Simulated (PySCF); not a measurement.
# C₂H₂N₂Si: NMR shifts, electronic excitations and K edges in gas and solvents

Aim: compute the NMR shifts, electronic excitations and K edges of C₂H₂N₂Si (`N#C[SiH2]C#N`), and see what a dielectric continuum does where one was used.

Programs: PySCF 2.14.0, with density-fitted response routines of our own. Each step states its level of theory. These are calculated values for one molecule, in the gas phase or a continuum, unless marked as measured. Atoms count from 0, in the outputs and in this text.

### Step 1. Starting geometry

7 atoms, charge 0, multiplicity 1; geometry from: GFN2-xTB. The atoms were then displaced at random by about 0.01 Å, so the start is not that level's minimum.

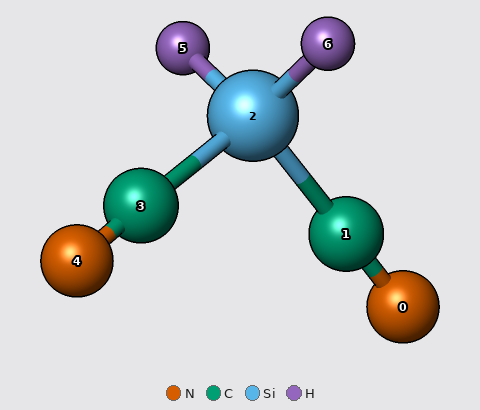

The starting geometry (nitrogen orange, carbon teal, silicon blue, hydrogen purple), atoms numbered.

### Step 2. Geometry optimisation at PBE0-D3(BJ)/def2-SVP

Job settings and geometry (Å):

```
{"job": {"xc": "PBE0", "basis": "def2-SVP", "d3": "d3bj", "grid": 1, "shake": 0.01, "kind": "geom"}, "charge": 0, "multiplicity": 1}
N     -2.356940    -1.234110    -0.010820
C     -1.471980    -0.519970    -0.006510
Si    -0.019650     0.638010     0.001840
C      1.500300    -0.513010    -0.026960
N      2.375240    -1.214900    -0.055640
H      0.005200     1.387080     1.266110
H      0.001780     1.427790    -1.217960
```

On the command line:

```console
OMP_NUM_THREADS=1 python probes_run.py task.json out
```

One launch serves the whole session: the jobs run in the order shown.

Log:

```text
step   0  E = -475.79792145  max force = 0.095370
step   1  E = -475.80036698  max force = 0.023871
step   2  E = -475.80238121  max force = 0.008216
step   3  E = -475.80366032  max force = 0.005309
step   4  E = -475.80412114  max force = 0.004267
step   5  E = -475.80435207  max force = 0.001464
step   6  E = -475.80437361  max force = 0.000391
step   7  E = -475.80437604  max force = 0.000190
optimisation converged
```

Wall time 23 s (1 thread of Intel Xeon Platinum 8488C, shared host); peak memory 0.36 GiB.

Relaxation path:

```tsv
step	energy from step 0 (eV)	largest force component (eV/Å)
0	0.0000	4.9041
1	-0.0665	1.2275
2	-0.1214	0.4225
3	-0.1562	0.2730
4	-0.1687	0.2194
5	-0.1750	0.0753
6	-0.1756	0.0201
7	-0.1756	0.0098
```

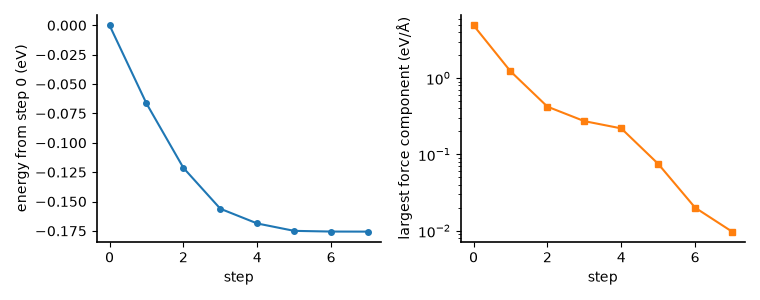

Energy and largest force along the relaxation.

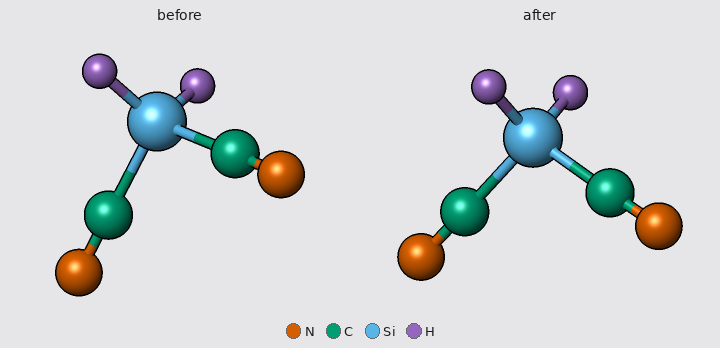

The geometry before (left) and after (right).

Distances of close pairs at the start and the end, largest changes first:

```tsv
bond	before (Å)	after (Å)	change (Å)
Si2–C3	1.907	1.850	-0.057
C3–N4	1.122	1.159	+0.037
Si2–H6	1.453	1.482	+0.029
N0–C1	1.137	1.159	+0.022
Si2–H5	1.470	1.482	+0.012
C1–Si2	1.857	1.850	-0.008
```

The next job starts from the end point, and lists it.

```tsv
at the end point	value
point group (found at 0.08 Å tolerance)	C2v
rotational constants (GHz, main isotopes)	9.396, 2.276, 1.874
dipole moment (D)	3.56
```

### Step 3. Shielding tensors: PBE0/pcSseg-1 in benzene

Job settings and geometry (Å):

```
{"job": {"kind": "nmr", "xc": "PBE0", "basis": "pcSseg-1", "solvent": "benzene", "pop": true}, "charge": 0, "multiplicity": 1}
N     -2.624699    -0.586983     0.219979
C     -1.550467    -0.157634     0.149552
Si     0.149054     0.565141     0.046084
C      1.316696    -0.836632    -0.260799
N      2.065889    -1.699975    -0.453072
H      0.483955     1.204490     1.340571
H      0.205900     1.504399    -1.099061
```

With the program's defaults for keys left out, this is: GIAO PBE0/pcSseg-1 NMR shielding, non-relativistic, IEF-PCM benzene.

Log:

```text
coarse grid: 7160 points
cycle   1  E = -475.9299093055  dE =  4.114e-01  |g| = 4.535e-01  |ddm| = 2.572e+00
cycle   2  E = -475.7230498108  dE =  2.069e-01  |g| = 1.058e+00  |ddm| = 9.416e-01
cycle   3  E = -475.9835912823  dE = -2.605e-01  |g| = 7.919e-02  |ddm| = 5.989e-01
cycle   4  E = -475.9849470374  dE = -1.356e-03  |g| = 2.417e-02  |ddm| = 8.490e-02
cycle   5  E = -475.9850735206  dE = -1.265e-04  |g| = 1.921e-03  |ddm| = 1.769e-02
cycle   6  E = -475.9850744358  dE = -9.152e-07  |g| = 5.664e-04  |ddm| = 2.613e-03
final grid: 67072 points
cycle   7  E = -476.0123626887  dE = -9.921e-06  |g| = 3.691e-03  |ddm| = 1.439e-02
cycle   8  E = -476.0123604222  dE =  2.267e-06  |g| = 4.968e-03  |ddm| = 6.223e-03
cycle   9  E = -476.0123650704  dE = -4.648e-06  |g| = 2.040e-03  |ddm| = 3.605e-03
cycle  10  E = -476.0123660041  dE = -9.337e-07  |g| = 1.100e-04  |ddm| = 1.115e-03
cycle  11  E = -476.0123660053  dE = -1.121e-09  |g| = 7.249e-05  |ddm| = 1.078e-04
cycle  12  E = -476.0123660062  dE = -9.146e-10  |g| = 3.074e-05  |ddm| = 5.055e-05
converged SCF energy = -476.0123660062

GIAO shielding tensors (ppm)
atom      isotropic    diamagn.    paramagn.     s11        s22        s33       span
  0 N     -107.491     336.696    -444.187   -311.116   -310.101    298.745    609.861
  1 C       63.005     261.932    -198.927    -49.811    -49.178    288.006    337.817
  2 Si     449.720     877.870    -428.150    439.695    441.573    467.891     28.195
  3 C       62.999     261.921    -198.922    -49.813    -49.180    287.991    337.804
  4 N     -107.611     336.674    -444.286   -311.309   -310.335    298.810    610.119
  5 H       26.573      26.284       0.289     23.494     24.855     31.370      7.877
  6 H       26.575      26.272       0.303     23.497     24.859     31.370      7.873
```

Run time: 9.7 s. Hardware: 1 thread of Intel Xeon Platinum 8488C, shared host; peak memory 0.47 GiB.

Shifts follow as δ = σ(reference) − σ, with reference shieldings (ppm) from runs at the same level and on the same kind of geometry: 1H TMS 31.25, 13C TMS 184.9, 29Si TMS 351.9, 15N NH3 267.0. The references are single molecules in the same continuum, so shifts against H2O, NH3, PH3, H3PO4 or CFCl3 are not on the usual liquid scales and can be off by tens of ppm. Atoms listed in one row are averaged.

```tsv
atoms	environment	σ (ppm)	δ (ppm)
C1, C3	nitrile carbon	63.0	121.9
H5, H6	hydrogen on a silicon bonded to 2 C	26.57	4.68
N0, N4	nitrile nitrogen	-107.6	374.6
Si2	silicon bonded to 2 C, 2 H	449.7	-97.8
```

The run also stored atomic charges by several schemes (e):

```tsv
atoms	Mulliken	IAO	Hirshfeld	ESP fit
N0, N4	-0.21	-0.18	-0.19	-0.38
C1, C3	-0.16	-0.15	-0.02	0.20
Si2	0.77	0.79	0.46	0.38
```

Mulliken charges:

```tsv
atom	value (e)
N0	-0.21
C1	-0.16
Si2	0.77
C3	-0.16
N4	-0.21
H5	-0.02
H6	-0.02
```

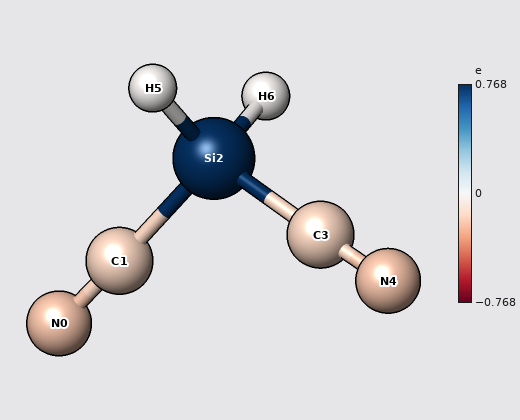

Mulliken charges, as colours on the atoms.

Mayer bond orders: N0–C1 2.92, C1–Si2 0.84, Si2–C3 0.84, C3–N4 2.92.

### Step 4. Shielding tensors: PBE0/pcSseg-1 in chloroform

Same as in step 3 but for these lines:

```diff
@@ -1,2 +1,2 @@
-{"job": {"kind": "nmr", "xc": "PBE0", "basis": "pcSseg-1", "solvent": "benzene", "pop": true}, "charge": 0, "multiplicity": 1}
+{"job": {"kind": "nmr", "xc": "PBE0", "basis": "pcSseg-1", "solvent": "chloroform", "pop": false}, "charge": 0, "multiplicity": 1}
 N     -2.624699    -0.586983     0.219979
```

With the program's defaults for keys left out, this is: GIAO PBE0/pcSseg-1 NMR shielding, non-relativistic, IEF-PCM chloroform.

Log:

```text
coarse grid: 7160 points
cycle   1  E = -475.9369126299  dE =  4.045e-01  |g| = 4.406e-01  |ddm| = 2.572e+00
cycle   2  E = -475.7613911090  dE =  1.755e-01  |g| = 9.881e-01  |ddm| = 9.032e-01
cycle   3  E = -475.9867162111  dE = -2.253e-01  |g| = 8.030e-02  |ddm| = 5.620e-01
cycle   4  E = -475.9881083352  dE = -1.392e-03  |g| = 2.214e-02  |ddm| = 8.212e-02
cycle   5  E = -475.9882142279  dE = -1.059e-04  |g| = 1.826e-03  |ddm| = 1.627e-02
cycle   6  E = -475.9882150893  dE = -8.613e-07  |g| = 5.339e-04  |ddm| = 2.524e-03
final grid: 67072 points
cycle   7  E = -476.0154956807  dE = -9.949e-06  |g| = 3.634e-03  |ddm| = 1.436e-02
cycle   8  E = -476.0154939268  dE =  1.754e-06  |g| = 4.691e-03  |ddm| = 6.053e-03
cycle   9  E = -476.0154980515  dE = -4.125e-06  |g| = 1.922e-03  |ddm| = 3.431e-03
cycle  10  E = -476.0154988806  dE = -8.291e-07  |g| = 1.022e-04  |ddm| = 1.046e-03
cycle  11  E = -476.0154988818  dE = -1.208e-09  |g| = 5.696e-05  |ddm| = 9.935e-05
cycle  12  E = -476.0154988823  dE = -4.521e-10  |g| = 3.282e-05  |ddm| = 4.468e-05
cycle  13  E = -476.0154988825  dE = -2.318e-10  |g| = 2.703e-06  |ddm| = 2.044e-05
converged SCF energy = -476.0154988825

GIAO shielding tensors (ppm)
atom      isotropic    diamagn.    paramagn.     s11        s22        s33       span
  0 N     -101.067     337.276    -438.343   -302.289   -300.555    299.644    601.933
  1 C       61.481     261.782    -200.301    -51.882    -51.632    287.957    339.839
  2 Si     448.571     877.853    -429.282    437.568    440.013    468.132     30.564
  3 C       61.477     261.772    -200.295    -51.881    -51.630    287.942    339.822
  4 N     -101.194     337.254    -438.448   -302.494   -300.799    299.710    602.204
  5 H       26.480      26.133       0.348     23.389     24.743     31.309      7.920
  6 H       26.483      26.121       0.362     23.393     24.748     31.309      7.916
```

Run time: 6.1 s. Hardware: 1 thread of Intel Xeon Platinum 8488C, shared host; peak memory 0.59 GiB.

Key values: δ C1 123.7, N0 368.9, Si2 -96.7, H5 4.77 ppm (means over like atoms).

### Step 5. Excited states and response: CAM-B3LYP/def2-SVPD

Same as in step 4 but for these lines:

```diff
@@ -1,2 +1,2 @@
-{"job": {"kind": "nmr", "xc": "PBE0", "basis": "pcSseg-1", "solvent": "chloroform", "pop": false}, "charge": 0, "multiplicity": 1}
+{"job": {"kind": "uv", "xc": "CAM-B3LYP", "basis": "def2-SVPD", "dynamic": true, "nstates": 6, "ntriplets": 0}, "charge": 0, "multiplicity": 1}
 N     -2.624699    -0.586983     0.219979
```

With the program's defaults for keys left out, this is: TDDFT CAM-B3LYP/def2-SVPD, vertical, gas phase, core orbitals frozen in the response.

Log:

```text
coarse grid: 7160 points
cycle   1  E = -475.9137468490  dE =  3.937e-01  |g| = 5.568e-01  |ddm| = 3.337e+00
cycle   2  E = -475.7220629172  dE =  1.917e-01  |g| = 1.118e+00  |ddm| = 1.508e+00
cycle   3  E = -476.0037929506  dE = -2.817e-01  |g| = 4.668e-02  |ddm| = 9.363e-01
cycle   4  E = -476.0045138470  dE = -7.209e-04  |g| = 2.003e-02  |ddm| = 1.366e-01
cycle   5  E = -476.0046131021  dE = -9.926e-05  |g| = 2.883e-03  |ddm| = 3.333e-02
cycle   6  E = -476.0046159707  dE = -2.869e-06  |g| = 6.668e-04  |ddm| = 6.985e-03
final grid: 67072 points
cycle   7  E = -476.0718521245  dE = -8.444e-06  |g| = 9.893e-04  |ddm| = 3.107e-02
cycle   8  E = -476.0718523096  dE = -1.851e-07  |g| = 7.019e-04  |ddm| = 4.196e-03
cycle   9  E = -476.0718524133  dE = -1.037e-07  |g| = 3.059e-04  |ddm| = 9.170e-04
cycle  10  E = -476.0718524310  dE = -1.775e-08  |g| = 1.171e-04  |ddm| = 3.338e-04
cycle  11  E = -476.0718524341  dE = -3.063e-09  |g| = 1.405e-05  |ddm| = 1.835e-04
cycle  12  E = -476.0718524341  dE = -2.046e-11  |g| = 1.405e-05  |ddm| = 2.204e-05
converged SCF energy = -476.0718524341

Static polarisability (au): isotropic 54.426, principal 42.623 53.151 67.503

Singlet excitations
state   eV       nm        f      main configurations
  1   6.8463    181.1   0.00129   H->L 0.54, H-3->L+2 0.16, H-2->L+1 0.11
  2   6.8771    180.3   0.00000   H-3->L 0.39, H-1->L+1 0.24, H->L+2 0.19
  3   7.1784    172.7   0.00000   H-1->L+1 0.47, H-3->L 0.21, H-2->L+4 0.12
  4   7.1994    172.2   0.00202   H-1->L 0.39, H-3->L+1 0.30, H->L+4 0.14
  5   7.2151    171.8   0.00600   H->L+1 0.37, H-2->L 0.29, H-1->L+2 0.12
  6   7.3035    169.8   0.00194   H-2->L+1 0.45, H-1->L+4 0.25, H->L 0.14
```

It took 10 s on 1 thread of Intel Xeon Platinum 8488C, shared host; peak memory 0.54 GiB.

The orbitals next to the gap, with their largest atomic shares:

```tsv
orbital	eV	atoms
HOMO−3	-12.16	N4 26 %, N0 26 %, C3 22 %
HOMO−2	-12.13	N4 24 %, N0 24 %, C3 18 %
HOMO−1	-11.94	N0 27 %, N4 27 %, C1 22 %
HOMO	-11.72	N0 19 %, N4 19 %, C1 16 %
LUMO	-0.51	Si2 25 %, C3 17 %, C1 17 %
LUMO+1	-0.48	Si2 26 %, C3 15 %, C1 15 %
LUMO+2	-0.05	Si2 36 %, C1 14 %, C3 14 %
```

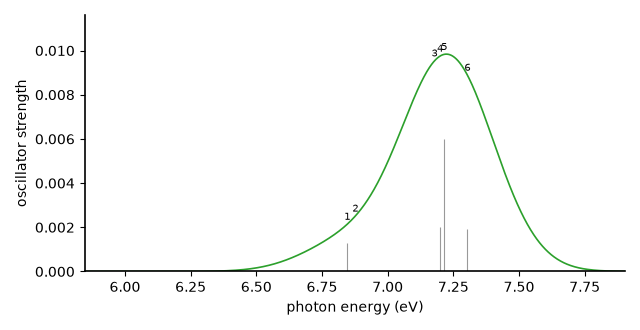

Absorption spectrum from the 6 singlet states computed; above the last one it falls off for lack of states. Lines are broadened to a width of 0.40 eV (Gaussian).

Further results of this job:

```tsv
property	computed
dipole moment (D)	3.82
polarisability (Å³)	8.07
HOMO–LUMO gap (eV)	11.21
−ε(HOMO) (eV)	11.72
C6 with itself (au)	1141
```

[end of part 1 of 2]
